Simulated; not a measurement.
# Neighbours in NaClO₄, shell by shell

NaClO₄, cubic, space group F4̄3m (No. 216), with a = 7.313 Å. Cell and atoms were relaxed with PBEsol.

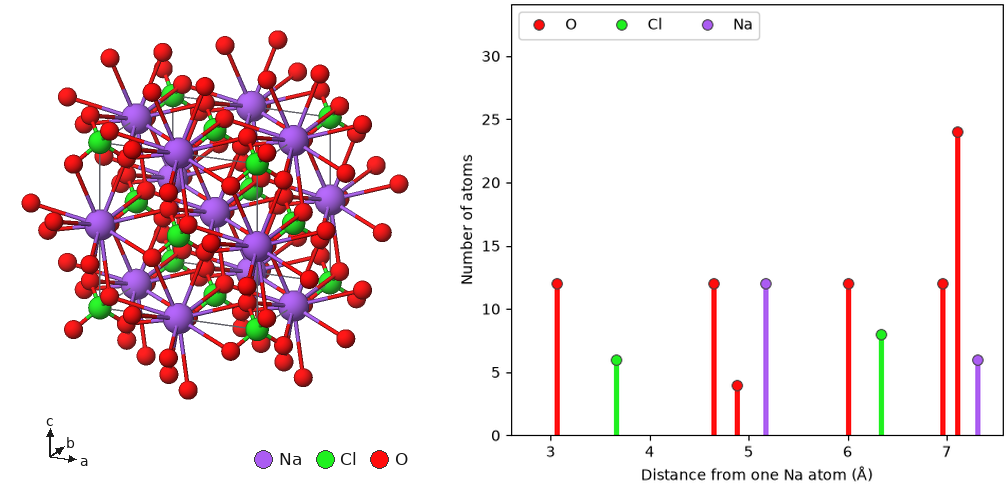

Counting outward from one Na, the atoms come in shells: 12 O at 3.06 Å, 6 Cl at 3.66 Å, 12 O at 4.65 Å and 4 O at 4.88 Å. These are the distances at which a pair distribution function of the crystal peaks. The nearest other Na atoms lie 5.17 Å away, 1.69 times as far as the first shell.

| distance (Å) | element | atoms |
| --- | --- | --- |
| 3.057 | O | 12 |
| 3.657 | Cl | 6 |
| 4.649 | O | 12 |
| 4.880 | O | 4 |
| 5.171 | Na | 12 |
| 6.007 | O | 12 |
| 6.333 | Cl | 8 |
| 6.954 | O | 12 |
| 7.110 | O | 24 |
| 7.313 | Na | 6 |

This arrangement was built for the calculation; it isn't taken from a measured crystal.

Measured cost: 2.8 s on 8 threads of AMD EPYC 9R45 (Zen 5), shared host (cell relaxation, PBEsol, NaClO4, 6 atoms, k-mesh 8×8×8, cutoff 1197.3 eV).
